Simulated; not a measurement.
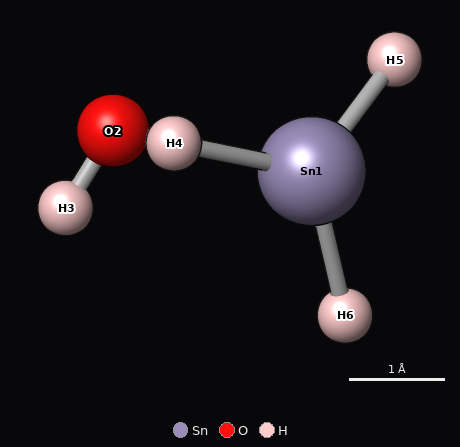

Fig. 1: The structure as given in the input (ball-and-stick view, seen at a tilt; atoms are numbered from 1 in the order of the input). Sticks mark near contacts.

Molecular dynamics, with input and output: SnH$_{4}$O (part 1 of 5)

SnH$_{4}$O, computed with RKS PBE0/def2-SVP.

It belongs to a series of runs on one base structure; here: dynamics from the highest image of the converged band. Figures and captions count atoms from 1; the log counts them from 0 in places.

**The input**
```yaml
crystal:
  periodic: [false, false, false]
  atoms:
    - { symbol: Sn, position_ang: [0.206932, 0.031812, -0.332635] }
    - { symbol: O, position_ang: [0.831726, 0.211783, 1.745317] }
    - { symbol: H, position_ang: [0.76434, -0.636051, 2.20832] }
    - { symbol: H, position_ang: [1.738996, -0.027323, 0.528239] }
    - { symbol: H, position_ang: [-0.754298, 1.437073, -0.607082] }
    - { symbol: H, position_ang: [-0.897997, -1.298693, -0.391661] }
basis:
  gaussian: { orbitals: def2-SVP }
hamiltonian:
  xc: pbe0
md:
  timestep: 0.5
  n_steps: 200
  ensemble: nve
  temperature: 300.0
  initial_velocities: maxwell_boltzmann
  seed: 5304
```

Run on 1 thread of Arm Neoverse V2, 24 GiB of memory available, shared host.

Command:
```bash
dft run input.yaml --threads 1 --pin off --max-ram 2048MiB --backend cpu --events-out ev --progress --plain --runs-dir out
```

**Output**
```
Engine: dft, aarch64-unknown-linux-gnu
Functional definition: PBE0
  parameter a = 0.25
  parameter kappa = 0.804
  parameter beta = 0.06672455060314922
  exchange = (1 - a)*pbe_x(kappa = kappa, mu = beta*pi^2/3) + a*exact_x
  correlation = pbe_c(beta = beta)
732 factors; integrals over basis functions are off by at most 3.3e-4 eV
mean field evaluation 1: about -7931.3689 eV, gradient 5.3e1 eV
mean field evaluation 2: about -7873.6462 eV, gradient 1.5e2 eV
mean field evaluation 4: about -7937.0467 eV, gradient 4.8e0 eV
mean field evaluation 8: about -7937.1365 eV, gradient 1.3e-1 eV
mean field evaluation 16: about -7937.1366 eV, gradient 1.1e-5 eV
mean field -7937.13657338 eV, -291.6843890875 hartree, gradient 1.1e-5 eV, S^2 0.000000; 0 other end points of the search recorded, 0 dependent functions left out
the calculation of the forces begins
reference -7937.13659961 eV, -291.6843900512 hartree; 17, 17 occupied and 43, 43 virtual orbitals, 732 factors
md step     0: t =     0.00 fs  T =   300.0 K  F+E_penalty+E_count = -7937.13657338 eV  E_kin = 0.155112 eV  conserved = -7936.98146139 eV  (26 SCF iters)
these checks for a lower state are left out or cut short: starts, cluster_reference, orbital_swaps, neighbouring_geometries, increment
732 factors; integrals over basis functions are off by at most 3.3e-4 eV
mean field -7937.12367116 eV, -291.6839149395 hartree, gradient 6.6e-6 eV, S^2 0.000000; 0 other end points of the search recorded, 0 dependent functions left out
the calculation of the forces begins
reference -7937.12369733 eV, -291.6839159011 hartree; 17, 17 occupied and 43, 43 virtual orbitals, 732 factors
md step     1: t =     0.50 fs  T =   275.4 K  F+E_penalty+E_count = -7937.12367116 eV  E_kin = 0.142367 eV  conserved = -7936.98130411 eV  (30 SCF iters)
[... from here on the SCF iterations and repeated set-up lines of each step are left out, up to the last step ...]
md step     2: t =     1.00 fs  T =   213.5 K  F+E_penalty+E_count = -7937.09060035 eV  E_kin = 0.110387 eV  conserved = -7936.98021291 eV  (24 SCF iters)
md step     3: t =     1.50 fs  T =   147.5 K  F+E_penalty+E_count = -7937.05503442 eV  E_kin = 0.076272 eV  conserved = -7936.97876242 eV  (25 SCF iters)
md step     4: t =     2.00 fs  T =   118.0 K  F+E_penalty+E_count = -7937.03912942 eV  E_kin = 0.061013 eV  conserved = -7936.97811609 eV  (25 SCF iters)
md step     5: t =     2.50 fs  T =   142.5 K  F+E_penalty+E_count = -7937.05255100 eV  E_kin = 0.073688 eV  conserved = -7936.97886267 eV  (25 SCF iters)
md step     6: t =     3.00 fs  T =   200.8 K  F+E_penalty+E_count = -7937.08414924 eV  E_kin = 0.103846 eV  conserved = -7936.98030299 eV  (31 SCF iters)
md step     7: t =     3.50 fs  T =   252.5 K  F+E_penalty+E_count = -7937.11184911 eV  E_kin = 0.130555 eV  conserved = -7936.98129395 eV  (30 SCF iters)
md step     8: t =     4.00 fs  T =   267.0 K  F+E_penalty+E_count = -7937.11941568 eV  E_kin = 0.138065 eV  conserved = -7936.98135034 eV  (30 SCF iters)
md step     9: t =     4.50 fs  T =   239.3 K  F+E_penalty+E_count = -7937.10446177 eV  E_kin = 0.123742 eV  conserved = -7936.98071954 eV  (30 SCF iters)
md step    10: t =     5.00 fs  T =   185.1 K  F+E_penalty+E_count = -7937.07557480 eV  E_kin = 0.095704 eV  conserved = -7936.97987060 eV  (30 SCF iters)
md step    11: t =     5.50 fs  T =   128.2 K  F+E_penalty+E_count = -7937.04541652 eV  E_kin = 0.066267 eV  conserved = -7936.97914998 eV  (31 SCF iters)
md step    12: t =     6.00 fs  T =    89.8 K  F+E_penalty+E_count = -7937.02515763 eV  E_kin = 0.046431 eV  conserved = -7936.97872676 eV  (31 SCF iters)
md step    13: t =     6.50 fs  T =    82.9 K  F+E_penalty+E_count = -7937.02150158 eV  E_kin = 0.042843 eV  conserved = -7936.97865811 eV  (23 SCF iters)
md step    14: t =     7.00 fs  T =   109.5 K  F+E_penalty+E_count = -7937.03554746 eV  E_kin = 0.056597 eV  conserved = -7936.97895003 eV  (24 SCF iters)
md step    15: t =     7.50 fs  T =   160.7 K  F+E_penalty+E_count = -7937.06265745 eV  E_kin = 0.083090 eV  conserved = -7936.97956756 eV  (31 SCF iters)
md step    16: t =     8.00 fs  T =   218.1 K  F+E_penalty+E_count = -7937.09317312 eV  E_kin = 0.112781 eV  conserved = -7936.98039250 eV  (31 SCF iters)
md step    17: t =     8.50 fs  T =   258.1 K  F+E_penalty+E_count = -7937.11458519 eV  E_kin = 0.133435 eV  conserved = -7936.98115065 eV  (30 SCF iters)
md step    18: t =     9.00 fs  T =   260.5 K  F+E_penalty+E_count = -7937.11609355 eV  E_kin = 0.134696 eV  conserved = -7936.98139745 eV  (27 SCF iters)
md step    19: t =     9.50 fs  T =   221.8 K  F+E_penalty+E_count = -7937.09539241 eV  E_kin = 0.114656 eV  conserved = -7936.98073647 eV  (30 SCF iters)
md step    20: t =    10.00 fs  T =   163.8 K  F+E_penalty+E_count = -7937.06402597 eV  E_kin = 0.084705 eV  conserved = -7936.97932049 eV  (31 SCF iters)
md step    21: t =    10.50 fs  T =   127.7 K  F+E_penalty+E_count = -7937.04415851 eV  E_kin = 0.066039 eV  conserved = -7936.97811955 eV  (31 SCF iters)
md step    22: t =    11.00 fs  T =   146.5 K  F+E_penalty+E_count = -7937.05392809 eV  E_kin = 0.075755 eV  conserved = -7936.97817316 eV  (24 SCF iters)
md step    23: t =    11.50 fs  T =   218.9 K  F+E_penalty+E_count = -7937.09258649 eV  E_kin = 0.113182 eV  conserved = -7936.97940460 eV  (31 SCF iters)
md step    24: t =    12.00 fs  T =   311.1 K  F+E_penalty+E_count = -7937.14158206 eV  E_kin = 0.160866 eV  conserved = -7936.98071609 eV  (31 SCF iters)
md step    25: t =    12.50 fs  T =   385.1 K  F+E_penalty+E_count = -7937.18031278 eV  E_kin = 0.199098 eV  conserved = -7936.98121477 eV  (30 SCF iters)
md step    26: t =    13.00 fs  T =   423.4 K  F+E_penalty+E_count = -7937.19975303 eV  E_kin = 0.218916 eV  conserved = -7936.98083720 eV  (30 SCF iters)
md step    27: t =    13.50 fs  T =   433.9 K  F+E_penalty+E_count = -7937.20435865 eV  E_kin = 0.224350 eV  conserved = -7936.98000911 eV  (30 SCF iters)
md step    28: t =    14.00 fs  T =   439.1 K  F+E_penalty+E_count = -7937.20618839 eV  E_kin = 0.227025 eV  conserved = -7936.97916320 eV  (30 SCF iters)
md step    29: t =    14.50 fs  T =   463.6 K  F+E_penalty+E_count = -7937.21823642 eV  E_kin = 0.239682 eV  conserved = -7936.97855474 eV  (30 SCF iters)
md step    30: t =    15.00 fs  T =   525.8 K  F+E_penalty+E_count = -7937.25014535 eV  E_kin = 0.271854 eV  conserved = -7936.97829116 eV  (30 SCF iters)
md step    31: t =    15.50 fs  T =   634.0 K  F+E_penalty+E_count = -7937.30622037 eV  E_kin = 0.327816 eV  conserved = -7936.97840423 eV  (30 SCF iters)
md step    32: t =    16.00 fs  T =   785.1 K  F+E_penalty+E_count = -7937.38479368 eV  E_kin = 0.405907 eV  conserved = -7936.97888659 eV  (30 SCF iters)
md step    33: t =    16.50 fs  T =   964.6 K  F+E_penalty+E_count = -7937.47841936 eV  E_kin = 0.498747 eV  conserved = -7936.97967207 eV  (30 SCF iters)
md step    34: t =    17.00 fs  T =  1150.0 K  F+E_penalty+E_count = -7937.57518659 eV  E_kin = 0.594619 eV  conserved = -7936.98056711 eV  (30 SCF iters)
md step    35: t =    17.50 fs  T =  1316.9 K  F+E_penalty+E_count = -7937.66209880 eV  E_kin = 0.680913 eV  conserved = -7936.98118615 eV  (30 SCF iters)
md step    36: t =    18.00 fs  T =  1450.9 K  F+E_penalty+E_count = -7937.73119479 eV  E_kin = 0.750152 eV  conserved = -7936.98104315 eV  (30 SCF iters)
md step    37: t =    18.50 fs  T =  1560.0 K  F+E_penalty+E_count = -7937.78657083 eV  E_kin = 0.806604 eV  conserved = -7936.97996671 eV  (27 SCF iters)
md step    38: t =    19.00 fs  T =  1677.6 K  F+E_penalty+E_count = -7937.84598490 eV  E_kin = 0.867372 eV  conserved = -7936.97861325 eV  (30 SCF iters)
md step    39: t =    19.50 fs  T =  1841.6 K  F+E_penalty+E_count = -7937.93037675 eV  E_kin = 0.952172 eV  conserved = -7936.97820523 eV  (29 SCF iters)
md step    40: t =    20.00 fs  T =  2063.4 K  F+E_penalty+E_count = -7938.04611355 eV  E_kin = 1.066855 eV  conserved = -7936.97925904 eV  (29 SCF iters)
md step    41: t =    20.50 fs  T =  2314.7 K  F+E_penalty+E_count = -7938.17772492 eV  E_kin = 1.196787 eV  conserved = -7936.98093820 eV  (29 SCF iters)
md step    42: t =    21.00 fs  T =  2548.6 K  F+E_penalty+E_count = -7938.29976527 eV  E_kin = 1.317709 eV  conserved = -7936.98205581 eV  (29 SCF iters)
md step    43: t =    21.50 fs  T =  2731.2 K  F+E_penalty+E_count = -7938.39430690 eV  E_kin = 1.412123 eV  conserved = -7936.98218404 eV  (29 SCF iters)
md step    44: t =    22.00 fs  T =  2855.8 K  F+E_penalty+E_count = -7938.45821479 eV  E_kin = 1.476589 eV  conserved = -7936.98162617 eV  (29 SCF iters)
md step    45: t =    22.50 fs  T =  2937.0 K  F+E_penalty+E_count = -7938.49941222 eV  E_kin = 1.518547 eV  conserved = -7936.98086496 eV  (29 SCF iters)
md step    46: t =    23.00 fs  T =  2996.8 K  F+E_penalty+E_count = -7938.52967820 eV  E_kin = 1.549440 eV  conserved = -7936.98023830 eV  (29 SCF iters)
md step    47: t =    23.50 fs  T =  3054.4 K  F+E_penalty+E_count = -7938.55915814 eV  E_kin = 1.579256 eV  conserved = -7936.97990166 eV  (29 SCF iters)
md step    48: t =    24.00 fs  T =  3120.9 K  F+E_penalty+E_count = -7938.59355532 eV  E_kin = 1.613647 eV  conserved = -7936.97990816 eV  (28 SCF iters)
md step    49: t =    24.50 fs  T =  3196.7 K  F+E_penalty+E_count = -7938.63307738 eV  E_kin = 1.652816 eV  conserved = -7936.98026108 eV  (29 SCF iters)
md step    50: t =    25.00 fs  T =  3271.4 K  F+E_penalty+E_count = -7938.67235983 eV  E_kin = 1.691441 eV  conserved = -7936.98091930 eV  (29 SCF iters)
md step    51: t =    25.50 fs  T =  3325.9 K  F+E_penalty+E_count = -7938.70134644 eV  E_kin = 1.719611 eV  conserved = -7936.98173542 eV  (29 SCF iters)
md step    52: t =    26.00 fs  T =  3337.4 K  F+E_penalty+E_count = -7938.70794557 eV  E_kin = 1.725564 eV  conserved = -7936.98238109 eV  (29 SCF iters)
md step    53: t =    26.50 fs  T =  3289.9 K  F+E_penalty+E_count = -7938.68340057 eV  E_kin = 1.701033 eV  conserved = -7936.98236803 eV  (29 SCF iters)
md step    54: t =    27.00 fs  T =  3187.8 K  F+E_penalty+E_count = -7938.62958975 eV  E_kin = 1.648225 eV  conserved = -7936.98136464 eV  (29 SCF iters)
md step    55: t =    27.50 fs  T =  3062.5 K  F+E_penalty+E_count = -7938.56319294 eV  E_kin = 1.583434 eV  conserved = -7936.97975855 eV  (29 SCF iters)
md step    56: t =    28.00 fs  T =  2959.7 K  F+E_penalty+E_count = -7938.50899097 eV  E_kin = 1.530265 eV  conserved = -7936.97872579 eV  (25 SCF iters)
md step    57: t =    28.50 fs  T =  2907.6 K  F+E_penalty+E_count = -7938.48248452 eV  E_kin = 1.503334 eV  conserved = -7936.97915061 eV  (30 SCF iters)
md step    58: t =    29.00 fs  T =  2894.9 K  F+E_penalty+E_count = -7938.47736151 eV  E_kin = 1.496799 eV  conserved = -7936.98056292 eV  (28 SCF iters)
md step    59: t =    29.50 fs  T =  2882.6 K  F+E_penalty+E_count = -7938.47212351 eV  E_kin = 1.490400 eV  conserved = -7936.98172389 eV  (29 SCF iters)
md step    60: t =    30.00 fs  T =  2835.6 K  F+E_penalty+E_count = -7938.44805247 eV  E_kin = 1.466122 eV  conserved = -7936.98193046 eV  (28 SCF iters)
md step    61: t =    30.50 fs  T =  2744.5 K  F+E_penalty+E_count = -7938.40034351 eV  E_kin = 1.419010 eV  conserved = -7936.98133397 eV  (28 SCF iters)
md step    62: t =    31.00 fs  T =  2623.4 K  F+E_penalty+E_count = -7938.33681904 eV  E_kin = 1.356389 eV  conserved = -7936.98043040 eV  (28 SCF iters)
md step    63: t =    31.50 fs  T =  2497.2 K  F+E_penalty+E_count = -7938.27078049 eV  E_kin = 1.291156 eV  conserved = -7936.97962478 eV  (29 SCF iters)
md step    64: t =    32.00 fs  T =  2389.5 K  F+E_penalty+E_count = -7938.21459086 eV  E_kin = 1.235463 eV  conserved = -7936.97912771 eV  (30 SCF iters)
md step    65: t =    32.50 fs  T =  2315.1 K  F+E_penalty+E_count = -7938.17602499 eV  E_kin = 1.197008 eV  conserved = -7936.97901722 eV  (30 SCF iters)
md step    66: t =    33.00 fs  T =  2277.3 K  F+E_penalty+E_count = -7938.15677070 eV  E_kin = 1.177463 eV  conserved = -7936.97930768 eV  (30 SCF iters)
md step    67: t =    33.50 fs  T =  2267.1 K  F+E_penalty+E_count = -7938.15213875 eV  E_kin = 1.172172 eV  conserved = -7936.97996714 eV  (29 SCF iters)
md step    68: t =    34.00 fs  T =  2264.6 K  F+E_penalty+E_count = -7938.15173611 eV  E_kin = 1.170864 eV  conserved = -7936.98087250 eV  (28 SCF iters)
md step    69: t =    34.50 fs  T =  2243.6 K  F+E_penalty+E_count = -7938.14174817 eV  E_kin = 1.160023 eV  conserved = -7936.98172539 eV  (29 SCF iters)
md step    70: t =    35.00 fs  T =  2181.4 K  F+E_penalty+E_count = -7938.10991165 eV  E_kin = 1.127879 eV  conserved = -7936.98203259 eV  (29 SCF iters)
md step    71: t =    35.50 fs  T =  2072.8 K  F+E_penalty+E_count = -7938.05304834 eV  E_kin = 1.071697 eV  conserved = -7936.98135130 eV  (28 SCF iters)
md step    72: t =    36.00 fs  T =  1940.2 K  F+E_penalty+E_count = -7937.98303831 eV  E_kin = 1.003178 eV  conserved = -7936.97986056 eV  (28 SCF iters)
md step    73: t =    36.50 fs  T =  1826.6 K  F+E_penalty+E_count = -7937.92309235 eV  E_kin = 0.944441 eV  conserved = -7936.97865172 eV  (28 SCF iters)
md step    74: t =    37.00 fs  T =  1764.9 K  F+E_penalty+E_count = -7937.89135740 eV  E_kin = 0.912519 eV  conserved = -7936.97883817 eV  (25 SCF iters)
md step    75: t =    37.50 fs  T =  1750.0 K  F+E_penalty+E_count = -7937.88507523 eV  E_kin = 0.904837 eV  conserved = -7936.98023827 eV  (29 SCF iters)
md step    76: t =    38.00 fs  T =  1743.7 K  F+E_penalty+E_count = -7937.88315511 eV  E_kin = 0.901556 eV  conserved = -7936.98159918 eV  (29 SCF iters)
md step    77: t =    38.50 fs  T =  1706.2 K  F+E_penalty+E_count = -7937.86416945 eV  E_kin = 0.882167 eV  conserved = -7936.98200247 eV  (28 SCF iters)
md step    78: t =    39.00 fs  T =  1622.7 K  F+E_penalty+E_count = -7937.82047974 eV  E_kin = 0.839016 eV  conserved = -7936.98146360 eV  (28 SCF iters)
md step    79: t =    39.50 fs  T =  1505.8 K  F+E_penalty+E_count = -7937.75906404 eV  E_kin = 0.778581 eV  conserved = -7936.98048327 eV  (29 SCF iters)
md step    80: t =    40.00 fs  T =  1382.8 K  F+E_penalty+E_count = -7937.69446491 eV  E_kin = 0.714937 eV  conserved = -7936.97952765 eV  (29 SCF iters)
md step    81: t =    40.50 fs  T =  1281.6 K  F+E_penalty+E_count = -7937.64150503 eV  E_kin = 0.662642 eV  conserved = -7936.97886294 eV  (28 SCF iters)
md step    82: t =    41.00 fs  T =  1222.7 K  F+E_penalty+E_count = -7937.61076343 eV  E_kin = 0.632160 eV  conserved = -7936.97860322 eV  (28 SCF iters)
md step    83: t =    41.50 fs  T =  1214.0 K  F+E_penalty+E_count = -7937.60646379 eV  E_kin = 0.627678 eV  conserved = -7936.97878609 eV  (29 SCF iters)
md step    84: t =    42.00 fs  T =  1250.1 K  F+E_penalty+E_count = -7937.62577137 eV  E_kin = 0.646374 eV  conserved = -7936.97939745 eV  (28 SCF iters)
md step    85: t =    42.50 fs  T =  1312.9 K  F+E_penalty+E_count = -7937.65915712 eV  E_kin = 0.678828 eV  conserved = -7936.98032958 eV  (28 SCF iters)
md step    86: t =    43.00 fs  T =  1375.4 K  F+E_penalty+E_count = -7937.69242956 eV  E_kin = 0.711135 eV  conserved = -7936.98129451 eV  (28 SCF iters)
md step    87: t =    43.50 fs  T =  1411.5 K  F+E_penalty+E_count = -7937.71156723 eV  E_kin = 0.729776 eV  conserved = -7936.98179097 eV  (28 SCF iters)
md step    88: t =    44.00 fs  T =  1410.2 K  F+E_penalty+E_count = -7937.71045042 eV  E_kin = 0.729129 eV  conserved = -7936.98132124 eV  (28 SCF iters)
md step    89: t =    44.50 fs  T =  1388.2 K  F+E_penalty+E_count = -7937.69773607 eV  E_kin = 0.717773 eV  conserved = -7936.97996344 eV  (28 SCF iters)
md step    90: t =    45.00 fs  T =  1384.6 K  F+E_penalty+E_count = -7937.69462791 eV  E_kin = 0.715882 eV  conserved = -7936.97874598 eV  (28 SCF iters)
md step    91: t =    45.50 fs  T =  1432.1 K  F+E_penalty+E_count = -7937.71931555 eV  E_kin = 0.740458 eV  conserved = -7936.97885759 eV  (29 SCF iters)
md step    92: t =    46.00 fs  T =  1527.5 K  F+E_penalty+E_count = -7937.77003170 eV  E_kin = 0.789779 eV  conserved = -7936.98025289 eV  (25 SCF iters)
md step    93: t =    46.50 fs  T =  1632.4 K  F+E_penalty+E_count = -7937.82570254 eV  E_kin = 0.843997 eV  conserved = -7936.98170546 eV  (28 SCF iters)
md step    94: t =    47.00 fs  T =  1704.4 K  F+E_penalty+E_count = -7937.86347571 eV  E_kin = 0.881252 eV  conserved = -7936.98222351 eV  (29 SCF iters)
md step    95: t =    47.50 fs  T =  1725.3 K  F+E_penalty+E_count = -7937.87383201 eV  E_kin = 0.892067 eV  conserved = -7936.98176536 eV  (29 SCF iters)
md step    96: t =    48.00 fs  T =  1704.8 K  F+E_penalty+E_count = -7937.86228686 eV  E_kin = 0.881457 eV  conserved = -7936.98082977 eV  (28 SCF iters)
md step    97: t =    48.50 fs  T =  1668.3 K  F+E_penalty+E_count = -7937.84245767 eV  E_kin = 0.862556 eV  conserved = -7936.97990182 eV  (29 SCF iters)
md step    98: t =    49.00 fs  T =  1642.6 K  F+E_penalty+E_count = -7937.82854484 eV  E_kin = 0.849287 eV  conserved = -7936.97925823 eV  (29 SCF iters)
md step    99: t =    49.50 fs  T =  1647.2 K  F+E_penalty+E_count = -7937.83065550 eV  E_kin = 0.851647 eV  conserved = -7936.97900887 eV  (28 SCF iters)
md step   100: t =    50.00 fs  T =  1689.5 K  F+E_penalty+E_count = -7937.85274233 eV  E_kin = 0.873562 eV  conserved = -7936.97918010 eV  (27 SCF iters)
md step   101: t =    50.50 fs  T =  1764.5 K  F+E_penalty+E_count = -7937.89206251 eV  E_kin = 0.912315 eV  conserved = -7936.97974798 eV  (29 SCF iters)
md step   102: t =    51.00 fs  T =  1854.9 K  F+E_penalty+E_count = -7937.93966175 eV  E_kin = 0.959052 eV  conserved = -7936.98060958 eV  (28 SCF iters)
md step   103: t =    51.50 fs  T =  1935.6 K  F+E_penalty+E_count = -7937.98231072 eV  E_kin = 1.000808 eV  conserved = -7936.98150281 eV  (28 SCF iters)
md step   104: t =    52.00 fs  T =  1982.4 K  F+E_penalty+E_count = -7938.00695080 eV  E_kin = 1.024990 eV  conserved = -7936.98196083 eV  (29 SCF iters)
md step   105: t =    52.50 fs  T =  1985.3 K  F+E_penalty+E_count = -7938.00795658 eV  E_kin = 1.026468 eV  conserved = -7936.98148834 eV  (28 SCF iters)
md step   106: t =    53.00 fs  T =  1961.1 K  F+E_penalty+E_count = -7937.99406884 eV  E_kin = 1.013977 eV  conserved = -7936.98009205 eV  (28 SCF iters)
md step   107: t =    53.50 fs  T =  1950.6 K  F+E_penalty+E_count = -7937.98723131 eV  E_kin = 1.008518 eV  conserved = -7936.97871330 eV  (29 SCF iters)
md step   108: t =    54.00 fs  T =  1991.3 K  F+E_penalty+E_count = -7938.00816890 eV  E_kin = 1.029581 eV  conserved = -7936.97858804 eV  (28 SCF iters)
md step   109: t =    54.50 fs  T =  2086.6 K  F+E_penalty+E_count = -7938.05867891 eV  E_kin = 1.078837 eV  conserved = -7936.97984201 eV  (29 SCF iters)
md step   110: t =    55.00 fs  T =  2202.0 K  F+E_penalty+E_count = -7938.11985699 eV  E_kin = 1.138525 eV  conserved = -7936.98133162 eV  (24 SCF iters)
md step   111: t =    55.50 fs  T =  2294.6 K  F+E_penalty+E_count = -7938.16838250 eV  E_kin = 1.186396 eV  conserved = -7936.98198699 eV  (29 SCF iters)
md step   112: t =    56.00 fs  T =  2342.1 K  F+E_penalty+E_count = -7938.19263531 eV  E_kin = 1.210975 eV  conserved = -7936.98166056 eV  (29 SCF iters)
md step   113: t =    56.50 fs  T =  2350.2 K  F+E_penalty+E_count = -7938.19594503 eV  E_kin = 1.215137 eV  conserved = -7936.98080821 eV  (28 SCF iters)
md step   114: t =    57.00 fs  T =  2341.2 K  F+E_penalty+E_count = -7938.19038960 eV  E_kin = 1.210469 eV  conserved = -7936.97992052 eV  (28 SCF iters)
```

Run time: the PBE0/def2-SVP dynamics run behind this (6 atoms in its input) took 6.6 min of wall time on one thread of Arm Neoverse V2. The machine was shared, so the time is rough. The program was a development build.
